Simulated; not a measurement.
**Sn: a trial structure relaxed**

Where does Sn go from the start given, O type (C2/m, No. 12)?

Method: DFT PBE, scalar-relativistic, plane waves, PAW.

4 further runs of the same task are left out: 4 set aside as unsound or not needed.

### Step 1. The starting structure

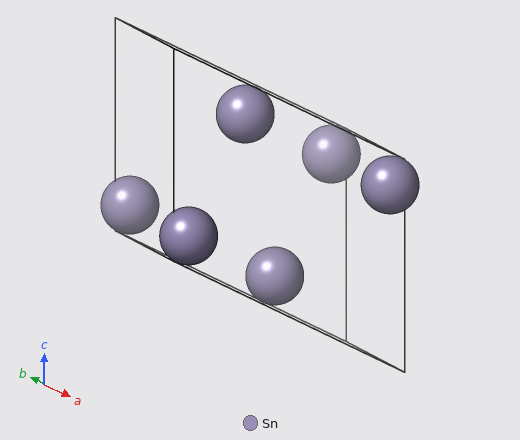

Start, viewed slightly off an axis; tin purple. The cell drawn here is the conventional one.

Structure file:

```
CELL_PARAMETERS angstrom
3.60314 -2.28672 0.00000
3.60314 2.28672 0.00000
-2.62081 0.00000 4.99890
ATOMIC_POSITIONS crystal
Sn 0.06400 0.06400 0.15300
Sn 0.93600 0.93600 0.84700
```

### Step 2. A first look at the start

Input file input.yaml:

```yaml
crystal:
  lattice:
    - [3.6031357651, -2.2867208104, 0.0]
    - [3.6031357651, 2.2867208104, 0.0]
    - [-2.6208127881, 0.0, 4.9988957306]
  atoms:
    - { symbol: Sn, position: [0.064, 0.064, 0.153] }
    - { symbol: Sn, position: [0.936, 0.936, 0.847] }
basis:
  ecutwfc: 420
kpoints:
  mp_grid: { grid: [6, 6, 4] }
hamiltonian:
  xc: pbe
scf:
  occupations: { method: gaussian, width: 0.1 }
  lower_state_search: "off"
output:
  forces: true
  stress: true
  eigenvalues: true
```

Log, shortened:

```text
[...]
SCF converged after 9 iterations
Free energy (F): -12015.252420 eV
[...]
E sigma→0 (E₀):  -12015.248702 eV
Entropy (-TS):   -0.007437 eV (-3.719 meV/atom)
Fermi energy:    5.288478 eV
[...]
--- Forces (eV/Å), atoms counted from 1 ---
  atom   1  Sn     9.34827382     0.00000000   118.49676944
  atom   2  Sn    -9.34827382    -0.00000000  -118.49676944
[...]
--- Stress (GPa, compression-positive) ---
        4.693572       0.000000      27.794464
        0.000000       1.592098       0.000000
       27.794502       0.000000     350.707269
  P = ⅓ Tr σ = 118.9976 GPa (1189.976 kbar)
--- Band table (eV; the first three rows and the last of 47) ---
  k-point 0: bands = ["-23.8721", "-22.8595", "-22.8439", "-18.4943", "-18.4891", "-17.0058", "-17.0026", "-15.9353", "-15.9261", "-15.5168", "-4.7763", "2.1911", "4.3100", "5.2811", "5.5053", "10.2364", "10.7471", "11.3760"]
[...]
```

Wall time 2.3 s (1 thread of an x86-64 CPU, shared host); peak memory 0.39 GiB.

From the probe: pressure 119.0 GPa, largest force 118.86 eV/Å, gap on this mesh none (metal). With stress or forces this large, a rough relaxation on a coarse mesh goes ahead of the careful one.

### Step 3. Coarse relaxation

input.yaml, as its differences from that of step 2:

```diff
@@ -21 +21,6 @@
   eigenvalues: true
+relax:
+  adjacent_minimum: "off"
+  f_tol: 0.04
+  max_steps: 70
+  cell: { stress_tol: 0.4 }
```

Log:

```text
Warning: RAYON_NUM_THREADS=1 ignored (pool sized by the plan → 1); use --threads N
Engine: dft, x86_64-unknown-linux-gnu
Pseudopotentials: kind: paw
Pseudopotential: Sn, paw, valence charge 14, recommended cutoff 420 eV (normal), Sn.paw
Functional definition: PBE
  parameter kappa = 0.804
  parameter beta = 0.06672455060314922
  exchange = pbe_x(kappa = kappa, mu = beta*pi^2/3)
  correlation = pbe_c(beta = beta)
Crystal: 2 atoms, lattice volume = 82.375 Å³
Basis set: ecut = 420 eV, 1615 PW (Γ), exchange–correlation on 60×60×80 points (8 copies of the dense FFT grid, shifted against one another)
Bands: 18, of which v1, the nominal top of the filled ones, is band 14 counted from 1 (13 counted from 0)
Symmetry: 4 space group operations
Space group: C2/m (ITA 12), of the structure as read, at distance tolerance 4.4e-5 Å
k-points: 47 of 144
Non-local potential: Sn, projectors of the file, l = 0: 2, l = 1: 2, l = 2: 2, l = 3: 2
PAW form: soft (Blöchl's): semilocal exchange-correlation on the pseudo side does not see the compensation charge
PAW one-centre angular grid: Sn, 590 points (default); XC on 64 Gauss nodes
Initial density: superposition of atomic densities (neutral atoms: chi_scale 0, normalization atom), corrected by the library's trained network
Initial wavefunctions: pseudopotential atomic-orbital guess
Functional: x = pbe(κ = 0.804, μ = 0.2195149727645171), c = pbe(β = 0.06672455060314922)
SCF iter   1: F=—  HF=-12015.434464 eV  |F-HF|=—  |Δ(HF+E_count)|=         —  Δρ=2.21e-2  dr2=5.60e-1  ethr=1.77e-3  ⟨swp⟩=7.6  Hψ=5852  notcnv=0
preconditioner: auto → Kerker (q_TF=auto, 2.279 Å⁻¹)  [metal: Δε(μ)=0.085 eV  Ē_g=7.972 eV  σ=0.100 eV  W_gap=0.45  n_scr=14 (ndim 8)  ℏωp=11.6 eV  f_vac=0.044  D(μ)=0.59/eV (n_scr^D=0)]
SCF iter   2: F=—  HF=-12015.274311 eV  |F-HF|=—  |Δ(HF+E_count)|=   1.60e-1  Δρ=1.00e-2  dr2=1.24e-1  ethr=1.77e-3  ⟨swp⟩=4.0  Hψ=2202  notcnv=0
SCF iter   3: F=—  HF=-12015.252546 eV  |F-HF|=—  |Δ(HF+E_count)|=   2.18e-2  Δρ=2.74e-3  dr2=1.39e-2  ethr=4.42e-4  ⟨swp⟩=3.8  Hψ=1794  notcnv=0
SCF iter   4: F=—  HF=-12015.252207 eV  |F-HF|=—  |Δ(HF+E_count)|=   3.39e-4  Δρ=8.15e-4  dr2=1.40e-3  ethr=4.96e-5  ⟨swp⟩=2.0  Hψ=1099  notcnv=0
SCF iter   5: F=—  HF=-12015.253017 eV  |F-HF|=—  |Δ(HF+E_count)|=   8.10e-4  Δρ=4.25e-4  dr2=2.56e-4  ethr=5.00e-6  ⟨swp⟩=3.0  Hψ=1682  notcnv=0
SCF iter   6: F=—  HF=-12015.253191 eV  |F-HF|=—  |Δ(HF+E_count)|=   1.75e-4  Δρ=1.42e-4  dr2=3.22e-5  ethr=9.14e-7  ⟨swp⟩=2.0  Hψ=1585  notcnv=0
SCF iter   7: F=—  HF=-12015.252413 eV  |F-HF|=—  |Δ(HF+E_count)|=   7.78e-4  Δρ=4.72e-5  dr2=4.69e-6  ethr=1.15e-7  ⟨swp⟩=2.2  Hψ=1557  notcnv=0
SCF iter   8: F=—  HF=-12015.252419 eV  |F-HF|=—  |Δ(HF+E_count)|=   6.68e-6  Δρ=1.80e-5  dr2=4.74e-7  ethr=1.67e-8  ⟨swp⟩=2.5  Hψ=1073  notcnv=0
SCF iter   9: F=-12015.252420 eV  HF=-12015.252420 eV  |F-HF|=3.24e-8  |Δ(HF+E_count)|=   7.01e-7  Δρ=4.26e-6  dr2=2.17e-8  ethr=3.57e-10  ⟨swp⟩=10.1  Hψ=4965  notcnv=0
SCF 1 converged in 9 iterations: F = -12015.252420 eV  dr2 = 2.17e-8
relax step   1: F+E_penalty+E_count = -12015.25242023 eV  Δ(F+E_penalty+E_count) = +0.000e0 eV  max|allowed force component| = 1.185e2 eV/Å  Δτ_max = 0.0000 Å  P = +118.998 GPa  Ω = 82.375 Å³  (9 SCF iters, dr2 threshold 1.00e-7 eV, accepted)
Crystal: 2 atoms, lattice volume = 83.689 Å³
Basis set: ecut = 420 eV, 1641 PW (Γ), exchange–correlation on 60×60×80 points (8 copies of the dense FFT grid, shifted against one another)
Initial density: handed on by an earlier stage of this run
Initial wavefunctions: those handed on with the density
SCF iter   1: F=—  HF=-12040.529528 eV  |F-HF|=—  |Δ(HF+E_count)|=         —  Δρ=2.73e-2  dr2=1.21e0  ethr=3.10e-3  ⟨swp⟩=6.7  Hψ=5254  notcnv=0
preconditioner: auto → LDOS  [metal: Δε(μ)=0.015 eV  Ē_g=7.026 eV  σ=0.100 eV  W_gap=0.08  n_scr=14 (ndim 8)  ℏωp=11.5 eV  f_vac=0.034  D(μ)=2.86/eV (n_scr^D=22)  β→1.0]
SCF iter   2: F=—  HF=-12040.411259 eV  |F-HF|=—  |Δ(HF+E_count)|=   1.18e-1  Δρ=2.58e-2  dr2=8.27e-1  ethr=3.10e-3  ⟨swp⟩=3.1  Hψ=2236  notcnv=0  defer=4
SCF iter   3: F=—  HF=-12040.151524 eV  |F-HF|=—  |Δ(HF+E_count)|=   2.60e-1  Δρ=5.08e-3  dr2=5.05e-2  ethr=2.95e-3  ⟨swp⟩=3.0  Hψ=1972  notcnv=0  defer=3
SCF iter   4: F=—  HF=-12040.144632 eV  |F-HF|=—  |Δ(HF+E_count)|=   6.89e-3  Δρ=1.23e-3  dr2=2.82e-3  ethr=1.80e-4  ⟨swp⟩=2.9  Hψ=1841  notcnv=0  defer=3
SCF iter   5: F=—  HF=-12040.144705 eV  |F-HF|=—  |Δ(HF+E_count)|=   7.23e-5  Δρ=5.62e-4  dr2=1.80e-4  ethr=1.01e-5  ⟨swp⟩=2.1  Hψ=1465  notcnv=0  defer=3
SCF iter   6: F=—  HF=-12040.144651 eV  |F-HF|=—  |Δ(HF+E_count)|=   5.38e-5  Δρ=1.08e-4  dr2=1.09e-5  ethr=6.43e-7  ⟨swp⟩=2.0  Hψ=1505  notcnv=0  defer=3
SCF iter   7: F=—  HF=-12040.144659 eV  |F-HF|=—  |Δ(HF+E_count)|=   8.53e-6  Δρ=2.07e-5  dr2=3.61e-7  ethr=3.89e-8  ⟨swp⟩=2.1  Hψ=1078  notcnv=0  defer=3
SCF iter   8: F=-12040.144660 eV  HF=-12040.144660 eV  |F-HF|=3.80e-9  |Δ(HF+E_count)|=   3.17e-7  Δρ=3.74e-6  dr2=1.21e-8  ethr=7.14e-10  ⟨swp⟩=9.0  Hψ=4540  notcnv=0
SCF 2 converged in 8 iterations: F = -12040.144660 eV  dr2 = 1.21e-8
relax step   2: F+E_penalty+E_count = -12040.14465967 eV  Δ(F+E_penalty+E_count) = -2.489e1 eV  max|allowed force component| = 2.547e1 eV/Å  Δτ_max = 0.1951 Å  P = +28.255 GPa  Ω = 83.689 Å³  energy of the carried Pulay correction = -2.337e-3 eV  (8 SCF iters, dr2 threshold 2.00e-7 eV, accepted)
Crystal: 2 atoms, lattice volume = 83.054 Å³
Basis set: ecut = 420 eV, 1613 PW (Γ), exchange–correlation on 60×60×80 points (8 copies of the dense FFT grid, shifted against one another)
iter 1 solved again at ethr=7.76e-4 eV; its pass at ethr=3.10e-3 eV (dr2=2.17e-1 eV) is discarded
SCF iter   1: F=—  HF=-12044.291783 eV  |F-HF|=—  |Δ(HF+E_count)|=         —  Δρ=1.15e-2  dr2=2.17e-1  ethr=7.76e-4  ⟨swp⟩=1.0  Hψ=6518  notcnv=0
preconditioner: auto → LDOS  [metal: Δε(μ)=0.092 eV  Ē_g=6.954 eV  σ=0.100 eV  W_gap=0.44  n_scr=14 (ndim 8)  ℏωp=11.5 eV  f_vac=0.011  D(μ)=0.91/eV (n_scr^D=2)  β→1.0]
SCF iter   2: F=—  HF=-12044.315229 eV  |F-HF|=—  |Δ(HF+E_count)|=   2.34e-2  Δρ=1.27e-2  dr2=2.69e-1  ethr=7.75e-4  ⟨swp⟩=3.7  Hψ=2038  notcnv=0
preconditioner: auto → Kerker (q_TF=auto, 2.276 Å⁻¹)  [metal: Δε(μ)=0.028 eV  Ē_g=7.023 eV  σ=0.100 eV  W_gap=0.16  n_scr=14 (ndim 8)  ℏωp=11.5 eV  f_vac=0.006  D(μ)=1.93/eV (n_scr^D=14)  β→0.5]
SCF iter   3: F=—  HF=-12044.232990 eV  |F-HF|=—  |Δ(HF+E_count)|=   8.22e-2  Δρ=2.46e-3  dr2=4.35e-3  ethr=7.75e-4  ⟨swp⟩=3.0  Hψ=2148  notcnv=0  defer=6
SCF iter   4: F=—  HF=-12044.233573 eV  |F-HF|=—  |Δ(HF+E_count)|=   5.83e-4  Δρ=4.81e-4  dr2=2.44e-4  ethr=1.55e-5  ⟨swp⟩=2.0  Hψ=1529  notcnv=0  defer=6
SCF iter   5: F=—  HF=-12044.233601 eV  |F-HF|=—  |Δ(HF+E_count)|=   2.79e-5  Δρ=1.72e-4  dr2=5.86e-5  ethr=8.73e-7  ⟨swp⟩=2.0  Hψ=987  notcnv=0  defer=6
SCF iter   6: F=—  HF=-12044.233617 eV  |F-HF|=—  |Δ(HF+E_count)|=   1.63e-5  Δρ=5.96e-5  dr2=6.18e-6  ethr=2.09e-7  ⟨swp⟩=2.3  Hψ=1136  notcnv=0  defer=6
SCF iter   7: F=—  HF=-12044.233620 eV  |F-HF|=—  |Δ(HF+E_count)|=   3.26e-6  Δρ=2.63e-5  dr2=9.53e-7  ethr=2.21e-8  ⟨swp⟩=3.0  Hψ=1537  notcnv=0  defer=6
SCF iter   8: F=-12044.233621 eV  HF=-12044.233621 eV  |F-HF|=6.05e-8  |Δ(HF+E_count)|=   9.60e-7  Δρ=7.90e-6  dr2=9.41e-8  ethr=7.14e-10  ⟨swp⟩=7.9  Hψ=4239  notcnv=0
SCF 3 converged in 8 iterations: F = -12044.233621 eV  dr2 = 9.41e-8
relax step   3: F+E_penalty+E_count = -12044.23362150 eV  Δ(F+E_penalty+E_count) = -4.089e0 eV  max|allowed force component| = 1.146e1 eV/Å  Δτ_max = 0.2000 Å  P = +12.032 GPa  Ω = 83.054 Å³  energy of the carried Pulay correction = -1.212e-3 eV  (8 SCF iters, dr2 threshold 2.00e-7 eV, accepted)
[... from here on, the SCF cycles and remarks between the steps are left out ...]
relax step   4: F+E_penalty+E_count = -12046.42488361 eV  Δ(F+E_penalty+E_count) = -2.191e0 eV  max|allowed force component| = 3.982e0 eV/Å  Δτ_max = 0.1977 Å  P = +1.894 GPa  Ω = 82.207 Å³  energy of the carried Pulay correction = +3.033e-4 eV  (8 SCF iters, dr2 threshold 2.00e-7 eV, accepted)
relax step   5: F+E_penalty+E_count = -12047.49845568 eV  Δ(F+E_penalty+E_count) = -1.074e0 eV  max|allowed force component| = 1.245e0 eV/Å  Δτ_max = 0.1803 Å  P = -2.357 GPa  Ω = 74.555 Å³  energy of the carried Pulay correction = +1.473e-2 eV  (6 SCF iters, dr2 threshold 2.00e-7 eV, accepted)
relax step   6: F+E_penalty+E_count = -12047.96201519 eV  Δ(F+E_penalty+E_count) = -4.636e-1 eV  max|allowed force component| = 5.701e-1 eV/Å  Δτ_max = 0.1242 Å  P = -2.792 GPa  Ω = 66.805 Å³  energy of the carried Pulay correction = +3.085e-2 eV  (6 SCF iters, dr2 threshold 2.00e-7 eV, accepted)
relax step   7: F+E_penalty+E_count = -12048.16568545 eV  Δ(F+E_penalty+E_count) = -2.037e-1 eV  max|allowed force component| = 3.865e-1 eV/Å  Δτ_max = 0.1014 Å  P = -0.540 GPa  Ω = 59.760 Å³  energy of the carried Pulay correction = +4.704e-2 eV  (6 SCF iters, dr2 threshold 2.00e-7 eV, accepted)
relax step   8: F+E_penalty+E_count = -12048.23561702 eV  Δ(F+E_penalty+E_count) = -6.993e-2 eV  max|allowed force component| = 1.891e-1 eV/Å  Δτ_max = 0.1590 Å  P = +1.357 GPa  Ω = 55.902 Å³  energy of the carried Pulay correction = +5.661e-2 eV  (6 SCF iters, dr2 threshold 2.00e-7 eV, accepted)
relax step   9: F+E_penalty+E_count = -12048.27040155 eV  Δ(F+E_penalty+E_count) = -3.478e-2 eV  max|allowed force component| = 4.492e-3 eV/Å  Δτ_max = 0.1373 Å  P = -0.139 GPa  Ω = 56.900 Å³  energy of the carried Pulay correction = +5.408e-2 eV  (6 SCF iters, dr2 threshold 2.00e-7 eV, accepted)
relax step  10: F+E_penalty+E_count = -12048.27787479 eV  Δ(F+E_penalty+E_count) = -7.473e-3 eV  max|allowed force component| = 5.949e-2 eV/Å  Δτ_max = 0.0186 Å  P = -1.372 GPa  Ω = 58.319 Å³  energy of the carried Pulay correction = +5.055e-2 eV  (5 SCF iters, dr2 threshold 2.00e-7 eV, accepted)
relax step  11: F+E_penalty+E_count = -12048.29028854 eV  Δ(F+E_penalty+E_count) = -1.241e-2 eV  max|allowed force component| = 1.057e-2 eV/Å  Δτ_max = 0.0157 Å  P = +0.049 GPa  Ω = 56.543 Å³  energy of the carried Pulay correction = +5.498e-2 eV  (5 SCF iters, dr2 threshold 2.00e-7 eV, accepted)
relax step  12: F+E_penalty+E_count = -12048.28390087 eV  Δ(F+E_penalty+E_count) = +6.388e-3 eV  max|allowed force component| = 4.007e-3 eV/Å  Δτ_max = 0.0043 Å  P = +0.147 GPa  Ω = 56.410 Å³  energy of the carried Pulay correction = +5.532e-2 eV  (5 SCF iters, dr2 threshold 2.00e-7 eV, rejected (line search))
relax step  13: F+E_penalty+E_count = -12048.29126197 eV  Δ(F+E_penalty+E_count) = -9.734e-4 eV  max|allowed force component| = 1.335e-2 eV/Å  Δτ_max = 0.0036 Å  P = +0.016 GPa  Ω = 56.620 Å³  energy of the carried Pulay correction = +5.479e-2 eV  (6 SCF iters, accepted)
relax step  14: F+E_penalty+E_count = -12048.29234866 eV  Δ(F+E_penalty+E_count) = -1.087e-3 eV  max|allowed force component| = 2.650e-3 eV/Å  Δτ_max = 0.0027 Å  P = +0.009 GPa  Ω = 56.535 Å³  energy of the carried Pulay correction = +5.500e-2 eV  (4 SCF iters, dr2 threshold 2.00e-7 eV, accepted)
relax step  15: F+E_penalty+E_count = -12048.29111659 eV  Δ(F+E_penalty+E_count) = +1.232e-3 eV  max|allowed force component| = 2.621e-3 eV/Å  Δτ_max = 0.0000 Å  P = -0.383 GPa  Ω = 56.535 Å³  stress off target by 6.83e-1 GPa  SCF on the basis re-selected at this cell (its energy is not comparable with the rows above)  (5 SCF iters)
relax step  16: F+E_penalty+E_count = -12048.29232115 eV  Δ(F+E_penalty+E_count) = -1.205e-3 eV  max|allowed force component| = 1.559e-3 eV/Å  Δτ_max = 0.0010 Å  P = +0.054 GPa  Ω = 56.014 Å³  energy of the carried Pulay correction = +9.849e-5 eV  (3 SCF iters, dr2 threshold 2.00e-7 eV, accepted)
iter 1 solved again at ethr=9.77e-8 eV; its pass at ethr=3.10e-3 eV (dr2=2.74e-5 eV) is discarded
SCF iter   1: F=—  HF=-12048.292221 eV  |F-HF|=—  |Δ(HF+E_count)|=         —  Δρ=1.66e-5  dr2=8.11e-8  ethr=9.77e-8  ⟨swp⟩=3.0  Hψ=6167  notcnv=0
preconditioner: auto → none  [insulator: Δε(μ)=0.179 eV  Ē_g=19.852 eV  σ=0.100 eV  W_gap=0.78  n_scr=14 (ndim 8)  ℏωp=26.3 eV  f_vac=0.000  D(μ)=0.52/eV (n_scr^D=2)  ε∞_Penn≈2.7]
SCF iter   2: F=—  HF=-12048.292221 eV  |F-HF|=—  |Δ(HF+E_count)|=   1.35e-7  Δρ=8.36e-6  dr2=2.23e-8  ethr=2.90e-10  ⟨swp⟩=2.4  Hψ=1530  notcnv=0
SCF iter   3: F=—  HF=-12048.292221 eV  |F-HF|=—  |Δ(HF+E_count)|=   8.32e-9  Δρ=3.80e-6  dr2=8.65e-9  ethr=7.97e-11  ⟨swp⟩=2.0  Hψ=1474  notcnv=0
SCF iter   4: F=-12048.292221 eV  HF=-12048.292221 eV  |F-HF|=1.82e-12  |Δ(HF+E_count)|=  9.44e-10  Δρ=3.93e-7  dr2=5.25e-11  ethr=4.57e-12  ⟨swp⟩=4.1  Hψ=3835  notcnv=0
SCF 17 converged in 4 iterations: F = -12048.292221 eV  dr2 = 5.25e-11
relax step  17: F+E_penalty+E_count = -12048.29222082 eV  Δ(F+E_penalty+E_count) = +1.003e-4 eV  max|allowed force component| = 1.536e-3 eV/Å  Δτ_max = 0.0000 Å  P = +0.054 GPa  Ω = 56.014 Å³  stress off target by 1.25e-1 GPa  SCF on the basis re-selected at this cell (its energy is not comparable with the rows above)  (4 SCF iters)
basis re-selected at this cell: Δ(F+E_penalty+E_count) = +1.003e-4 eV, ΔP = +0.000 GPa vs the last step (what re-selecting the basis moved, of the pressure what is left beyond the Pulay correction that the steps carried, after the strain that the cell walked since its last selection, with what the two solves' SCF thresholds leave and, on support functions, any second-order correction that the steps lacked; it is no measure of the basis error at this ecutwfc). This SCF's stress stands 1.25e-1 GPa from its target on what of the cell is left free (relax.cell.stress_tol is 4.00e-1 GPa) and its largest allowed force component is 1.54e-3 eV/Å (relax.f_tol is 4.00e-2 eV/Å): within both
SCF converged after 4 iterations
Free energy (F): -12048.292221 eV
Harris-Foulkes:  -12048.292221 eV  (|F-HF|=1.82e-12)
Internal energy: -12048.289603 eV  (E = F + TS)
E sigma→0 (E₀):  -12048.290912 eV
Entropy (-TS):   -0.002618 eV (-1.309 meV/atom)
Fermi energy:    10.574899 eV
--- Per-component energies (eV) ---
  E_band       = -173.483372
  E_kinetic    = 371.328877
  E_local      = -1697.172917  (includes V_loc(G=0)·N_el)
  E_nonlocal   = -65.481426
  E_hartree    = 1057.662222
  E_xc         = -765.613255
  E_vxc        = -192.357712  (∫ρ·V_xc dr)
  E_paw        = -8269.277798  (= ΣΔE_a)
  E_vpaw       = -705.124783  (= ΣTr[D̂ρ^β])
  E_aug_tail   = -0.000001  (compensation charges beyond the density's cutoff)
  E_ewald      = -2679.735305
  E_smearing   = -0.002618  (= −TS)
  E_closure    = 0.000000  (closes the sum)
  Σ components = -12048.292221   (vs F -12048.292221, Δ=0.00e0)
--- Forces (eV/Å), atoms counted from 1 ---
  atom   1  Sn    -0.00023945    -0.00000000    -0.00153559
  atom   2  Sn     0.00023945     0.00000000     0.00153559
  max |Σ_I F_I| component: 2.71e-20 eV/Å
--- Stress (GPa, compression-positive) ---
        0.081359      -0.000000      -0.061690
       -0.000000       0.043910       0.000000
       -0.061690       0.000000       0.038055
  P = ⅓ Tr σ = 0.0544 GPa (0.544 kbar)
--- Band table (eV; the first three rows and the last of 47) ---
  k-point 0: bands = ["-11.1555", "-11.1197", "-11.1120", "-11.1045", "-11.0693", "-11.0572", "-11.0400", "-10.9944", "-10.9405", "-10.9259", "-0.4790", "4.9316", "6.3487", "14.1522", "15.2346", "17.1135", "17.1537", "18.4535"]
  k-point 1: bands = ["-11.1247", "-11.1027", "-11.0964", "-11.0955", "-11.0620", "-11.0618", "-11.0484", "-11.0037", "-10.9647", "-10.9591", "-0.1059", "2.8872", "9.1157", "14.4307", "15.3989", "16.3559", "16.6073", "17.1956"]
  k-point 2: bands = ["-11.0838", "-11.0838", "-11.0771", "-11.0770", "-11.0531", "-11.0531", "-11.0343", "-11.0343", "-11.0112", "-11.0110", "1.0175", "1.0203", "13.0783", "13.0810", "15.2214", "15.2219", "15.9087", "15.9121"]
  k-point 46: bands = ["-11.0974", "-11.0972", "-11.0599", "-11.0598", "-11.0488", "-11.0487", "-11.0017", "-11.0017", "-10.9729", "-10.9728", "3.9364", "3.9370", "8.3582", "8.3600", "12.2261", "12.2269", "12.4567", "12.4593"]
--- Relaxed structure (15 steps of the walk, 14 accepted, 2 SCFs on fresh bases) ---
  F+E_penalty+E_count = -12048.29222082 eV   max|allowed force component| = 1.536e-3 eV/Å   (the final SCF, on the basis selected at the relaxed cell)
  cell:  # Å, volume = 56.0139 Å³
    - [2.9715541644577157, -1.8332105913421755, 0.15536683130877757]
    - [2.9715541644577157, 1.8332105913421755, 0.15536683130877757]
    - [-1.94586743939739, -1.96228700516965e-17, 5.039525664412299]
  atoms:
    - { symbol: Sn, position: [0.25007456656918714, 0.2500745665691872, 0.25004993181660345] }
    - { symbol: Sn, position: [0.749925433430813, 0.749925433430813, 0.7499500681833965] }
```

Wall time 32 s (1 thread of an x86-64 CPU, shared host); peak memory 0.41 GiB.

Step by step:

```
step  energy from step 1 (eV/cell)  largest force component (eV/Å)  pressure (GPa)  volume (Å³)
   1                        0.0000                        118.4968          119.00        82.38
   2                      -24.8922                         25.4659           28.26        83.69
   3                      -28.9812                         11.4586           12.03        83.05
   4                      -31.1725                          3.9822            1.89        82.21
   5                      -32.2460                          1.2455           -2.36        74.55
   6                      -32.7096                          0.5701           -2.79        66.80
   7                      -32.9133                          0.3865           -0.54        59.76
   8                      -32.9832                          0.1891            1.36        55.90
   9                      -33.0180                          0.0045           -0.14        56.90
  10                      -33.0255                          0.0595           -1.37        58.32
  11                      -33.0379                          0.0106            0.05        56.54
  12                      -33.0315                          0.0040            0.15        56.41
  13                      -33.0388                          0.0134            0.02        56.62
  14                      -33.0399                          0.0026            0.01        56.53
  15                      -33.0387                          0.0026           -0.38        56.53
  16                      -33.0399                          0.0016            0.05        56.01
  17                      -33.0398                          0.0015            0.05        56.01
```

Step 1 is the start. Steps 15, 17 each repeat the geometry before them on a plane-wave basis chosen anew, so the energy can jump there without any move. The walk judges its steps with a correction for the finite basis (Pulay term) that this column leaves out, so accepted steps can climb here and lower ones be refused.

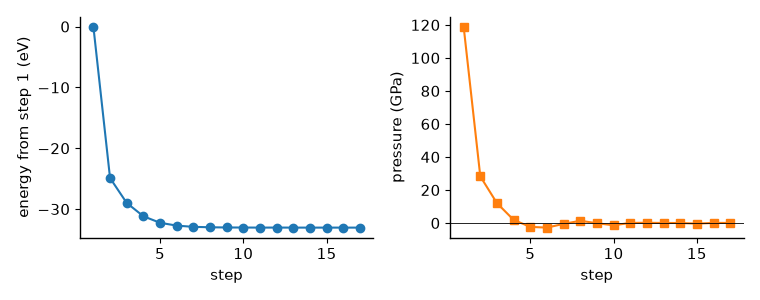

Energy and pressure along the relaxation.

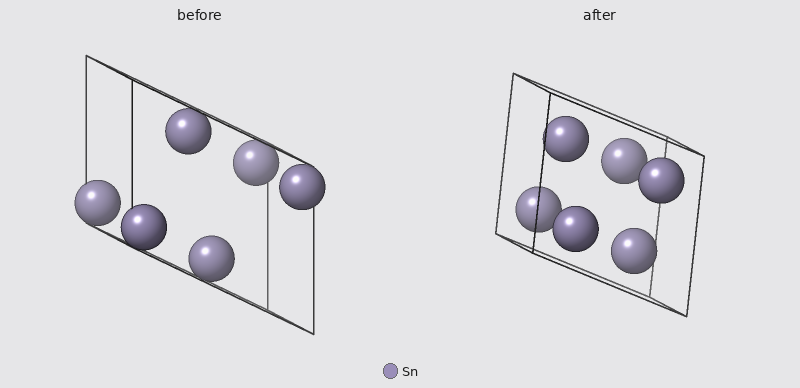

The structure before (left) and after (right) the relaxation, drawn at the same scale.

Lengths and angles in the start's conventional setting:

|  | before | after | change |
| --- | --- | --- | --- |
| a (Å) | 7.206 | 5.951 | -17.4 % |
| b (Å) | 4.573 | 3.666 | -19.8 % |
| c (Å) | 5.644 | 5.402 | -4.3 % |
| β (°) | 117.67 | 108.12 | -8.1 % |
| volume (Å³/atom) | 41.19 | 28.01 | -32.0 % |
| shortest distance (Å) | 1.534 | 3.264 | +112.7 % |
| space group (0.01 Å) | C2/m | C2/m | same |

Forces and stress were held to the start's 4 operations: a distortion of lower symmetry was not tested.

[end of part 1 of 2]
